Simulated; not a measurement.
CH$_{4}$ClZn: several calculations on one system

**1. Relaxation**

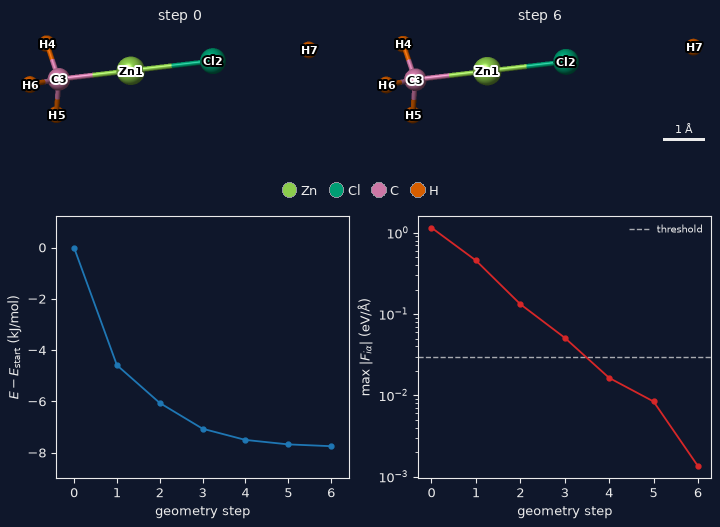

First and last geometry of a relaxation of CH4ClZn (multiplicity 2), with the history of the run. Style: ball-and-stick. Shown at a tilt.

The run was meant to prepare an end point of a later path (reaction) calculation, from a guessed geometry; whether the relaxed structure still is that end point isn't judged here.

Level of theory: UKS PBE0/def2-SVP. Settings: collinear spin; force threshold 0.03 eV/Å; at most 50 steps.

> Read the history and describe the run.

It converged. After 6 geometry steps the energy has fallen by 7.75 kJ/mol. Largest force component: 1.2 eV/Å at the start, 0.0013 eV/Å at the end. The atom that moves furthest after the best rigid fit is H7 (0.66 Å). By element the largest moves are H 0.66 Å, Cl 0.18 Å, Zn 0.10 Å, C 0.09 Å. Some distances before and after: Zn1–Cl2 2.205 → 2.118 Å.

Limits of the set-up: the start holds two separate molecules, 2.6 Å apart at their closest, whose relative position is a soft coordinate and is computed without a dispersion correction.

**2. Relaxation**

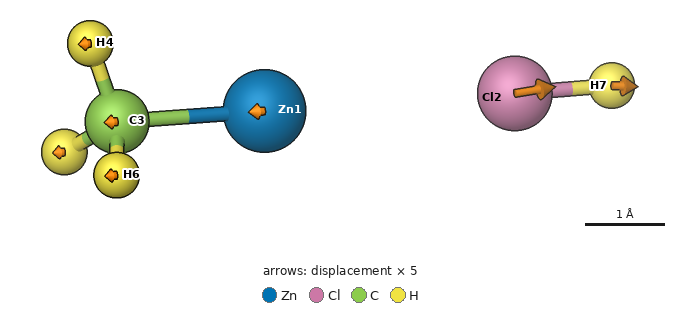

A relaxation of CH4ClZn (multiplicity 2). The starting structure is drawn; orange arrows show the displacements, 5 times their true length. The two geometries are superimposed by the best rigid fit.

The picture is a ball-and-stick view, seen at a tilt.

The run was meant to prepare an end point of a later path (reaction) calculation, from a guessed geometry; whether the relaxed structure still is that end point isn't judged here.

Level of theory: UKS PBE0/def2-SVP. (collinear spin; force threshold 0.03 eV/Å; at most 50 steps)

Atoms of which element are displaced furthest, and by how much?

Answer. Chlorine: up to 0.12 Å, against 0.07 Å for hydrogen.

Describe the change and its energy.

Answer. After 3 accepted moves (4 points after the start) the energy has fallen by 0.026 eV. The largest force component goes from 1.1 to 0.011 eV/Å. The line search rejected the trial step at point 2 of the run, counted from 0. The Cl atom moves most after the best rigid fit: 0.12 Å. By element the largest moves are Cl 0.12 Å, H 0.07 Å, Zn 0.05 Å, C 0.04 Å. Some distances before and after: Cl–Zn 3.440 → 3.605 Å, Cl–H 1.333 → 1.290 Å, C–Zn 2.026 → 2.017 Å. Cost: 14 s on 2 threads of Arm Neoverse V2 (shared host), peak memory 0.23 GiB.

Limits of the set-up: the start holds two separate molecules, 3.4 Å apart at their closest, whose relative position is a soft coordinate and is computed without a dispersion correction.

**3. Path**

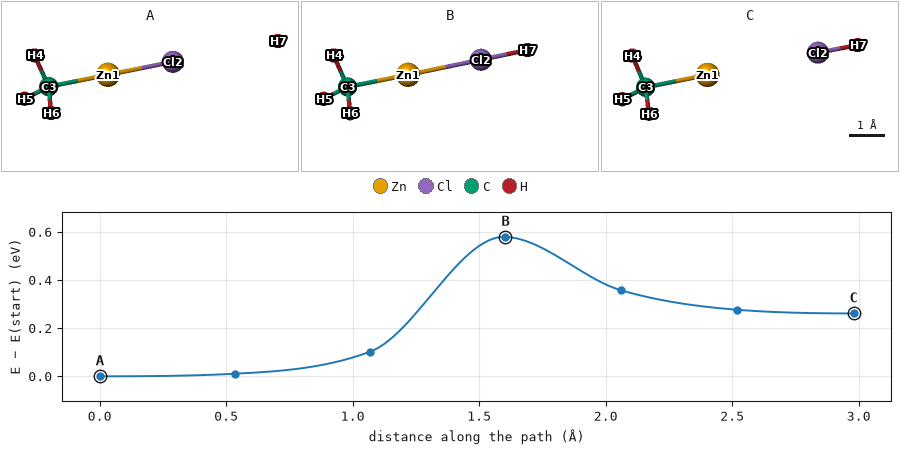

A search for the minimum-energy path of CH4ClZn (multiplicity 2), made up at the start of CH3ClZn and H by the nudged elastic band. Images are numbered from 0 (start) to 6 (end). Frames A to C are images 0, 3, 6. The picture is a ball-and-stick view, seen at a tilt.

Computed with an electronic-structure code, UKS PBE0/def2-SVP. Set-up: 5 movable images; climbing image; force threshold 0.05 eV/Å; iteration limit 60; starting path through a guess of the saddle point.

Question: Read off the barrier and say what moves.

Answer: The highest point, image 3, lies 0.58 eV above the start and 0.32 eV above the end; the end is at +0.26 eV relative to the start. Breaking: Zn1–Cl2 (2.12 → 2.38 at the top → 3.60 Å). Forming: Cl2–H7 (3.42 → 1.52 at the top → 1.29 Å). The band converged in 8 iterations, with a climbing image at the top. At the top, the vibrational analysis gives one imaginary mode (458i cm⁻¹), as a transition state must have.

Limits of the set-up: the start holds two separate molecules, 3.4 Å apart at their closest, whose relative position is a soft coordinate and is computed without a dispersion correction.
